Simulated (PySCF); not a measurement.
# CS$_{2}$: property calculation

CS$_{2}$, computed with r2SCAN/def2-SVP, RKS (PySCF 2.14.0).

The geometry comes from this level: PBE0-D4/def2-TZVP.

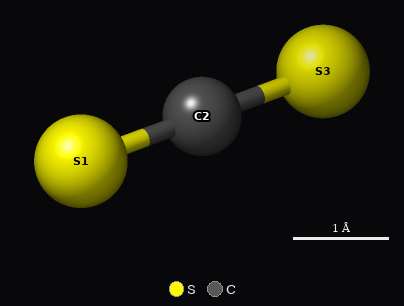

Fig. 1: The structure (ball-and-stick view, seen at a tilt; atoms are numbered from 1 in the order of the input).

Input file (calc.py)
```python
import numpy
from pyscf import gto, scf, dft, lo

system = gto.M(
    atom='''
S    1.357000  -0.156000   0.729100
C    0.000000   0.000000   0.000000
S   -1.357000   0.156000  -0.729100
''',
    max_memory=1860,
    basis='def2-svp',
    verbose=3,
    spin=0,
)

mf = dft.RKS(system)
mf.xc = 'r2scan'
mf.conv_tol = 1e-10
mf.grids.level = 0
mf.kernel()
if not mf.converged:
    mf = mf.newton().run(mf.mo_coeff, mf.mo_occ)

e_tot = mf.e_tot
print(f'total energy: {e_tot:.8f} hartree')
dip = mf.dip_moment()
pop, q = mf.mulliken_pop()
quad = mf.quad_moment()
occ = mf.mo_coeff[:, mf.mo_occ > 0]
iaos = lo.vec_lowdin(lo.iao.iao(system, occ), mf.get_ovlp())
c = iaos.T @ mf.get_ovlp() @ occ
pop_iao, q_iao = scf.hf.mulliken_pop(lo.iao.reference_mol(system), (c * mf.mo_occ[mf.mo_occ > 0]) @ c.T, numpy.eye(c.shape[0]), verbose=0)
print('IAO charges', numpy.round(q_iao, 4))
```

Machine: 1 thread of Intel Xeon @ 2.70GHz, 189 GiB of memory available, shared host.

Launch command:
```bash
OMP_NUM_THREADS=1 python calc.py
```

The program's output
```
converged SCF energy = -834.101845247959
total energy: -834.10184525 hartree
Dipole moment(X, Y, Z, Debye):  0.00000, -0.00000,  0.00000
 ** Mulliken pop  **
pop of  0 S 1s            1.99942
pop of  0 S 2s            1.98678
pop of  0 S 3s            1.24439
pop of  0 S 4s            0.70733
pop of  0 S 2px           1.97466
pop of  0 S 2py           1.97632
pop of  0 S 2pz           1.97586
pop of  0 S 3px           0.57604
pop of  0 S 3py           0.62850
pop of  0 S 3pz           0.61403
pop of  0 S 4px           0.58289
pop of  0 S 4py           0.88753
pop of  0 S 4pz           0.80243
pop of  0 S 3dxy          0.01560
pop of  0 S 3dyz          0.00465
pop of  0 S 3dz^2         0.01117
pop of  0 S 3dxz          0.02303
pop of  0 S 3dx2-y2       0.01827
pop of  1 C 1s            1.98731
pop of  1 C 2s            1.01815
pop of  1 C 3s            0.16516
pop of  1 C 2px           0.76439
pop of  1 C 2py           0.56314
pop of  1 C 2pz           0.61966
pop of  1 C 3px           0.09050
pop of  1 C 3py           0.38178
pop of  1 C 3pz           0.30043
pop of  1 C 3dxy          0.01526
pop of  1 C 3dyz          0.00455
pop of  1 C 3dz^2         0.01071
pop of  1 C 3dxz          0.01209
pop of  1 C 3dx2-y2       0.00906
pop of  2 S 1s            1.99942
pop of  2 S 2s            1.98678
pop of  2 S 3s            1.24439
pop of  2 S 4s            0.70733
pop of  2 S 2px           1.97466
pop of  2 S 2py           1.97632
pop of  2 S 2pz           1.97586
pop of  2 S 3px           0.57604
pop of  2 S 3py           0.62850
pop of  2 S 3pz           0.61403
pop of  2 S 4px           0.58289
pop of  2 S 4py           0.88753
pop of  2 S 4pz           0.80243
pop of  2 S 3dxy          0.01560
pop of  2 S 3dyz          0.00465
pop of  2 S 3dz^2         0.01117
pop of  2 S 3dxz          0.02303
pop of  2 S 3dx2-y2       0.01827
 ** Mulliken atomic charges  **
charge of    0S =     -0.02890
charge of    1C =      0.05780
charge of    2S =     -0.02890
Traceless quadrupole moment (Debye*A):

IAO charges [ 0.1339 -0.2677  0.1339]
```

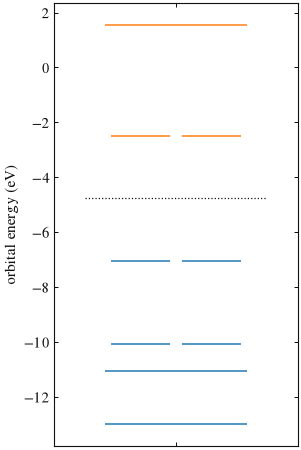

Fig. 2: Orbital energies near the frontier; the dotted line parts filled from empty levels, and levels within 0.02 eV of each other stand side by side. Highest filled −7.04 eV, lowest empty −2.49 eV, 4.55 eV apart.

Results in brief

```tsv
quantity	value
outcome	converged
total energy	−834.101845 hartree
basis functions	50
HOMO	−7.04 eV
LUMO	−2.49 eV
dipole moment	0.00 D
wall time	1.9 s
peak memory	0.13 GiB
```
